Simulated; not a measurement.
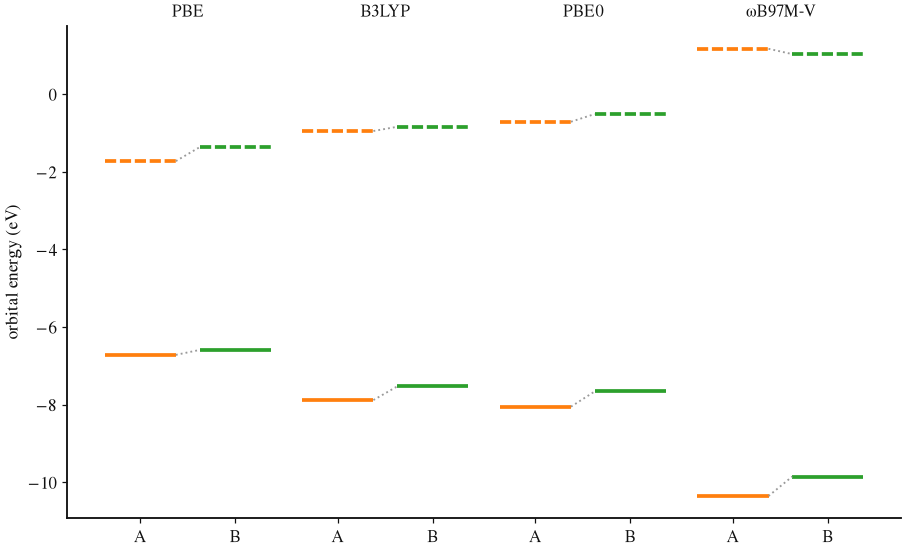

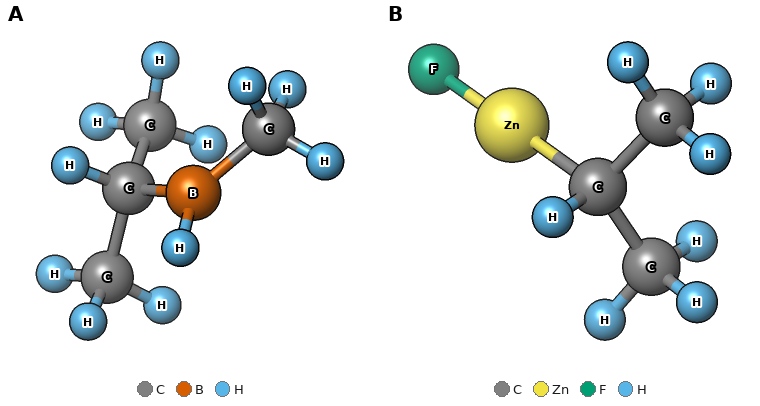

One change: A, C₄H₁₁B (SMILES CBC(C)C), becomes B, C₃H₇FZn (SMILES C[CH](C)[Zn][F]). CH₄B (bound through B) on C is replaced by ZnF (bound through Zn). HOMO (solid) and LUMO (dashed) computed in def2-TZVPP at PBE0-D4/def2-TZVP geometries, both minima by their frequencies, gas phase. Empty levels above zero depend strongly on the basis.

**What does the change do to HOMO and LUMO?**

PBE: the HOMO rises by 0.13 eV, the LUMO rises by 0.36 eV, and the separation goes from 4.99 to 5.22 eV. B3LYP: the HOMO rises by 0.35 eV, the LUMO rises by 0.11 eV, and the separation goes from 6.93 to 6.69 eV. PBE0: the HOMO rises by 0.39 eV, the LUMO rises by 0.20 eV, and the separation goes from 7.34 to 7.15 eV. ωB97M-V: the HOMO rises by 0.50 eV, the LUMO falls by 0.14 eV, and the separation goes from 11.52 to 10.88 eV.

**Do the functionals agree on the effect?**

Not on every direction; the HOMO shift lies between 0.13 and 0.50 eV and the LUMO shift between −0.14 and 0.36 eV, while the separations themselves differ by up to 6.5 eV between functionals.

Note: one conformer of each flexible molecule.
